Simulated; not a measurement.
# Photoemission of amorphous ZrO2, part 5 of 7

Aim: make a small model of amorphous ZrO2 and see how disorder spreads its core levels and valence spectrum.

DFT, PBEsol, plane-wave PAW, default files, scalar-relativistic.

So far. Step 5 (Dynamics at 300 K): Beyond half the shortest lattice vector, 4.1 Å, g(r) counts periodic images.

## Step 6: Relaxation

The quenched cell is relaxed to a local minimum.

The input, input.yaml:

```yaml
crystal:
  lattice:
    - [8.1976756588, 0.0, 0.0]
    - [0.0, 8.1976756588, 0.0]
    - [0.0, 0.0, 8.1976756588]
  atoms:
    - { symbol: Zr, position: [0.326729625, 0.2782823805, 0.5500868324] }
    - { symbol: Zr, position: [0.3365165466, 0.8382095578, 0.5486292197] }
    - { symbol: Zr, position: [1.0403722512, 0.370141164, 0.9442143257] }
    - { symbol: Zr, position: [0.6522013942, 0.874400204, 0.9041912881] }
    - { symbol: Zr, position: [0.8573113205, 0.7175380215, 0.5683676536] }
    - { symbol: Zr, position: [0.635644162, 0.9160155128, 0.3020670767] }
    - { symbol: Zr, position: [0.4731989511, 0.5285001295, 0.7840775765] }
    - { symbol: Zr, position: [0.701290431, 0.4182672248, 0.3165466086] }
    - { symbol: Zr, position: [0.4047863461, 0.1535974224, 0.9537732079] }
    - { symbol: Zr, position: [0.7771921834, 0.1630795204, 0.6207579397] }
    - { symbol: Zr, position: [0.0822464402, 0.8816185323, -0.1548500332] }
    - { symbol: Zr, position: [0.3399366897, 0.5816445205, 0.1774808911] }
    - { symbol: Zr, position: [0.9489456765, 0.6818767142, 0.1421305399] }
    - { symbol: Zr, position: [0.0312903015, 0.0759522595, 0.2999938547] }
    - { symbol: O, position: [0.1013940628, 0.7666855792, 0.6181910166] }
    - { symbol: O, position: [0.5161807191, 0.3715745295, 0.988272786] }
    - { symbol: O, position: [0.1301158421, 0.6037659295, 0.3022331868] }
    - { symbol: O, position: [0.8117338948, -0.0996898025, 0.0926894567] }
    - { symbol: O, position: [0.2058303403, 0.5688823103, 0.9461151001] }
    - { symbol: O, position: [0.551142753, 0.3257870944, 0.6299645365] }
    - { symbol: O, position: [0.1386278717, 0.2035963459, 1.1065057319] }
    - { symbol: O, position: [1.124597983, -0.1364885714, 0.0763614688] }
    - { symbol: O, position: [0.5083999689, 1.62976e-05, 0.1079659774] }
    - { symbol: O, position: [0.3138943095, 0.9357828427, 0.7753497613] }
    - { symbol: O, position: [0.7631975815, 0.1719924437, 0.3252658849] }
    - { symbol: O, position: [0.8580660302, 0.9552119094, 0.7376095432] }
    - { symbol: O, position: [0.3125163489, 0.5323598525, 0.6081356169] }
    - { symbol: O, position: [0.8121158275, 0.4819986016, 0.5138690291] }
    - { symbol: O, position: [0.5697936025, 0.9801698655, 0.5286679597] }
    - { symbol: O, position: [0.2273244332, 0.2563231676, 0.7782365527] }
    - { symbol: O, position: [0.7468136358, 0.6747200014, 0.300217524] }
    - { symbol: O, position: [0.5089819432, 0.6913257747, 0.999787751] }
    - { symbol: O, position: [-0.1066322316, 0.8878366894, 0.3988588556] }
    - { symbol: O, position: [-0.1309709037, 0.2826116304, 0.8015496686] }
    - { symbol: O, position: [1.0040917985, 0.1878542058, 0.5160074005] }
    - { symbol: O, position: [0.4281843359, 0.7657234419, 0.321658411] }
    - { symbol: O, position: [0.2645086208, 0.0496541233, 0.41777839] }
    - { symbol: O, position: [0.5970245243, 0.0988195042, 0.83544382] }
    - { symbol: O, position: [0.4496666004, 0.394878947, 0.3141314564] }
    - { symbol: O, position: [0.9131812097, 0.6903662068, -0.1188266755] }
    - { symbol: O, position: [0.8941681476, 0.4307261612, 0.1316138323] }
    - { symbol: O, position: [0.6277227303, 0.7139995687, 0.69360078] }
kpoints:
  mp_grid: { grid: [2, 2, 2] }
scf:
  occupations: { method: fermi_dirac, width: 0.03 }
  n_extra_bands: 29
hamiltonian:
  xc: pbesol
  pseudopotentials: { kind: paw }
output:
  forces: true
relax:
  f_tol: 0.05
  max_steps: 60
```

Run with:

```
$ dft run input.yaml --threads 8 --pin off --max-ram 40960MiB --backend cuda --events-out ev --progress --plain --runs-dir out
```

Numbers of over 12 decimals in the logs are rounded to 6 here.

The program printed:

```text
[...]
Crystal: 42 atoms, lattice volume = 550.899 Å³
Basis set: ecut = 420 eV, 10827 PW (Γ), exchange–correlation on 120×120×120 points (8 copies of the dense FFT grid, shifted against one another)
Bands: 197, of which v1, the nominal top of the filled ones, is band 168 counted from 1 (167 counted from 0)
Symmetry: 1 space group operations
[...]
k-points: 8
[...]
SCF iter   1: F=—  HF=-73565.265612 eV  |F-HF|=—  |Δ(HF+E_count)|=         —  Δρ=1.61e-2  dr2=1.26e0  ethr=1.77e-3  ⟨swp⟩=5.0  Hψ=5846  notcnv=0  defer=47
[...]
SCF iter   2: F=—  HF=-73565.010357 eV  |F-HF|=—  |Δ(HF+E_count)|=   2.55e-1  Δρ=5.55e-3  dr2=1.31e-1  ethr=3.76e-4  ⟨swp⟩=2.0  Hψ=2762  notcnv=0  defer=177
[...]
SCF iter   6: F=-73564.985441 eV  HF=-73564.985438 eV  |F-HF|=3.78e-6  |Δ(HF+E_count)|=   5.93e-5  Δρ=7.39e-5  dr2=3.24e-5  ethr=1.86e-8  ⟨swp⟩=2.0  Hψ=5055  notcnv=0
SCF 1 converged in 6 iterations: F = -73564.985441 eV  dr2 = 3.24e-5
[...]
relax step   1: F+E_penalty+E_count = -73564.98544145 eV  Δ(F+E_penalty+E_count) = +0.000e0 eV  max|allowed force component| = 2.361e0 eV/Å  Δτ_max = 0.0000 Å  (6 SCF iters, dr2 threshold 6.25e-5 eV, accepted)
[...]
SCF 2 converged in 7 iterations: F = -73566.567566 eV  dr2 = 1.55e-5
[...]
relax step   2: F+E_penalty+E_count = -73566.56756583 eV  Δ(F+E_penalty+E_count) = -1.582e0 eV  max|allowed force component| = 1.172e0 eV/Å  Δτ_max = 0.1984 Å  (7 SCF iters, dr2 threshold 1.00e-4 eV, accepted)
[...]
SCF 3 converged in 7 iterations: F = -73567.378485 eV  dr2 = 1.23e-5
relax step   3: F+E_penalty+E_count = -73567.37848498 eV  Δ(F+E_penalty+E_count) = -8.109e-1 eV  max|allowed force component| = 4.133e-1 eV/Å  Δτ_max = 0.2000 Å  (7 SCF iters, dr2 threshold 8.59e-5 eV, accepted)
[...]
relax step   5: F+E_penalty+E_count = -73568.27134403 eV  Δ(F+E_penalty+E_count) = -3.699e-1 eV  max|allowed force component| = 6.544e-1 eV/Å  Δτ_max = 0.2000 Å  (7 SCF iters, dr2 threshold 7.99e-6 eV, accepted)
[...]
relax step   8: F+E_penalty+E_count = -73569.18451713 eV  Δ(F+E_penalty+E_count) = -2.809e-1 eV  max|allowed force component| = 4.052e-1 eV/Å  Δτ_max = 0.2000 Å  (6 SCF iters, dr2 threshold 1.00e-4 eV, accepted)
[...]
relax step  11: F+E_penalty+E_count = -73569.79004929 eV  Δ(F+E_penalty+E_count) = -1.920e-1 eV  max|allowed force component| = 1.937e-1 eV/Å  Δτ_max = 0.2000 Å  (7 SCF iters, dr2 threshold 1.00e-4 eV, accepted)
[...]
relax step  14: F+E_penalty+E_count = -73569.93730399 eV  Δ(F+E_penalty+E_count) = -6.974e-2 eV  max|allowed force component| = 1.895e-1 eV/Å  Δτ_max = 0.2000 Å  (7 SCF iters, dr2 threshold 3.18e-5 eV, accepted)
[...]
SCF 16 converged in 6 iterations: F = -73570.107978 eV  dr2 = 1.94e-5
[...]
relax step  17: F+E_penalty+E_count = -73570.15445382 eV  Δ(F+E_penalty+E_count) = -4.648e-2 eV  max|allowed force component| = 1.296e-1 eV/Å  Δτ_max = 0.2000 Å  (7 SCF iters, dr2 threshold 2.22e-5 eV, accepted)
[...]
SCF 19 converged in 7 iterations: F = -73570.168272 eV  dr2 = 3.06e-8
[...]
atom  22  O      0.00486498     0.01205070     0.00771394
  atom  23  O     -0.00721381     0.00066762     0.00243992
  atom  24  O      0.00659272     0.00115743     0.00108633
  atom  25  O      0.00490920    -0.00352392    -0.00071417
  atom  26  O     -0.00046084     0.00508197     0.00328223
  atom  27  O     -0.00085854     0.00013204    -0.00504253
  atom  28  O     -0.00428150    -0.00597245    -0.00380623
  atom  29  O      0.00129453    -0.00472490     0.00410035
  atom  30  O     -0.00453059    -0.00706160     0.00546595
  atom  31  O      0.00437481    -0.00207371    -0.00261134
  atom  32  O     -0.00055291     0.00152760    -0.00039205
  atom  33  O      0.00141398     0.00678589    -0.00454676
  atom  34  O     -0.00168513    -0.00514698    -0.00313719
  atom  35  O     -0.00907146     0.00139545     0.00161648
  atom  36  O      0.00276540     0.00917536     0.00337907
  atom  37  O      0.00041202     0.00659243    -0.01282606
  atom  38  O     -0.00624230    -0.00200327     0.00328171
  atom  39  O     -0.00201998    -0.00016329     0.00094026
  atom  40  O     -0.00348579    -0.00481657     0.00040996
  atom  41  O      0.00044098    -0.00426094    -0.00219875
  atom  42  O     -0.00307559    -0.00033276     0.00196242
  max |Σ_I F_I| component: 7.73e-5 eV/Å
--- Relaxed structure (19 steps of the walk, 19 accepted, 0 SCFs on fresh bases) ---
  F+E_penalty+E_count = -73570.16827199 eV   max|allowed force component| = 1.685e-2 eV/Å
  atoms:
    - { symbol: Zr, position: [0.311303, 0.305834, 0.503519] }
    - { symbol: Zr, position: [0.373055, 0.800073, 0.564509] }
    - { symbol: Zr, position: [1.004148, 0.402743, 0.982753] }
    - { symbol: Zr, position: [0.628390, 0.852954, 0.877896] }
    - { symbol: Zr, position: [0.847378, 0.759150, 0.550399] }
    - { symbol: Zr, position: [0.596145, 0.965700, 0.299614] }
    - { symbol: Zr, position: [0.454738, 0.496048, 0.796629] }
    - { symbol: Zr, position: [0.709074, 0.426983, 0.371821] }
    - { symbol: Zr, position: [0.353685, 0.146719, 0.937347] }
    - { symbol: Zr, position: [0.741841, 0.158924, 0.662522] }
    - { symbol: Zr, position: [0.103060, 0.787688, -0.150444] }
    - { symbol: Zr, position: [0.351422, 0.571858, 0.158911] }
    - { symbol: Zr, position: [0.906532, 0.717870, 0.172564] }
    - { symbol: Zr, position: [0.164570, 0.035944, 0.271547] }
    - { symbol: O, position: [0.119479, 0.796576, 0.606540] }
    - { symbol: O, position: [0.449006, 0.361363, 1.006666] }
    - { symbol: O, position: [0.112592, 0.569347, 0.198675] }
    - { symbol: O, position: [0.732637, -0.096588, 0.098309] }
    - { symbol: O, position: [0.215676, 0.565757, 0.906941] }
    - { symbol: O, position: [0.578748, 0.341408, 0.623201] }
    - { symbol: O, position: [0.140362, 0.207926, 1.065445] }
    - { symbol: O, position: [1.094027, -0.114088, 0.071466] }
    - { symbol: O, position: [0.408462, 0.038519, 0.152904] }
    - { symbol: O, position: [0.350270, 0.896545, 0.812375] }
    - { symbol: O, position: [0.722921, 0.177368, 0.387846] }
    - { symbol: O, position: [0.857660, 0.914341, 0.757203] }
    - { symbol: O, position: [0.326039, 0.555532, 0.588265] }
    - { symbol: O, position: [0.868249, 0.519844, 0.529860] }
    - { symbol: O, position: [0.628809, 0.930288, 0.547782] }
    - { symbol: O, position: [0.280409, 0.280314, 0.743334] }
    - { symbol: O, position: [0.707758, 0.703732, 0.337838] }
    - { symbol: O, position: [0.511283, 0.666726, 0.994330] }
    - { symbol: O, position: [-0.034235, 0.886717, 0.357513] }
    - { symbol: O, position: [-0.106666, 0.282625, 0.806646] }
    - { symbol: O, position: [1.111478, 0.239678, 0.390324] }
    - { symbol: O, position: [0.390309, 0.770758, 0.317157] }
    - { symbol: O, position: [0.351527, 0.051207, 0.456833] }
    - { symbol: O, position: [0.591218, 0.097182, 0.845399] }
    - { symbol: O, position: [0.456668, 0.419203, 0.324459] }
    - { symbol: O, position: [0.908661, 0.646663, -0.075014] }
    - { symbol: O, position: [0.829711, 0.449695, 0.159007] }
    - { symbol: O, position: [0.600933, 0.678485, 0.693835] }
```

Elapsed: 10 s, on 1 × NVIDIA GB200 with 8 threads of Arm Neoverse V2, shared host; peak memory 1.3 GiB.

Relaxation path:

```csv
step,energy less that of the first step (eV),largest force component (eV/Å)
1,0.0000,2.3610
3,-2.3930,0.4133
5,-3.2859,0.6544
7,-3.9182,0.5038
9,-4.4758,0.2472
11,-4.8046,0.1937
13,-4.8821,0.2476
15,-5.0045,0.3428
17,-5.1690,0.1296
19,-5.1828,0.0169
```

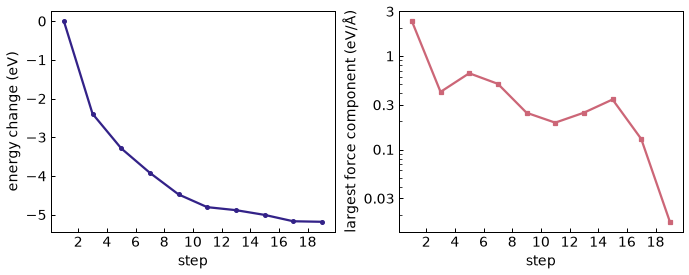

Energy and largest force along the relaxation.

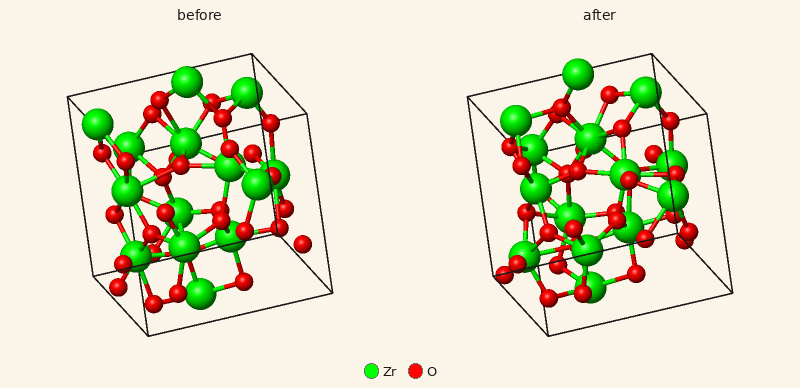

The structure before and after the relaxation, drawn at the same scale. Bonds to atoms that aren't drawn are left out.

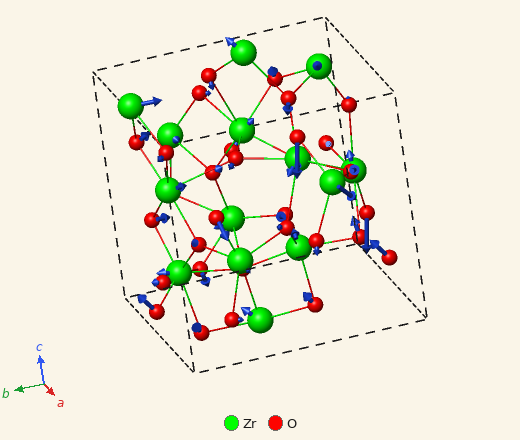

Displacements in the relaxation, scaled; the longest in the cell stands for 1.42 Å. Bonds to atoms that aren't drawn are left out. Some periodic images of atoms are drawn too.

The atoms that moved most (Å):

```csv
atom,dx,dy,dz,length
O35,0.880,0.425,-1.030,1.420
Zr14,1.093,-0.328,-0.233,1.164
O23,-0.819,0.316,0.368,0.952
O17,-0.144,-0.282,-0.849,0.906
Zr11,0.171,-0.770,0.036,0.790
O37,0.713,0.013,0.320,0.782
O33,0.593,-0.009,-0.339,0.684
O29,0.484,-0.409,0.157,0.653
```

Numbers from this step:

* free energy: -73570.1683 eV
* Fermi energy: 10.27 eV
* gap by band count: 3.475 eV

The relaxation ends 123 meV an atom lower, with a largest force component of 0.017 eV/Å.

[end of part 5 of 7]

[Logs are printed without paths, hosts, clocks, repeated set-up lines and the standing remarks that a program may print on its own settings, such as how far it seeks lower states.]

[Hosts, paths, dates, database ids (printed as entryN), source tags and the programs' standing remarks are cut or masked in the printed files.]

[Maps of the electrostatic potential energy from the program leave out the sawtooth potential of an applied field or a dipole correction, so their vacuum need not be flat; work functions include it.]
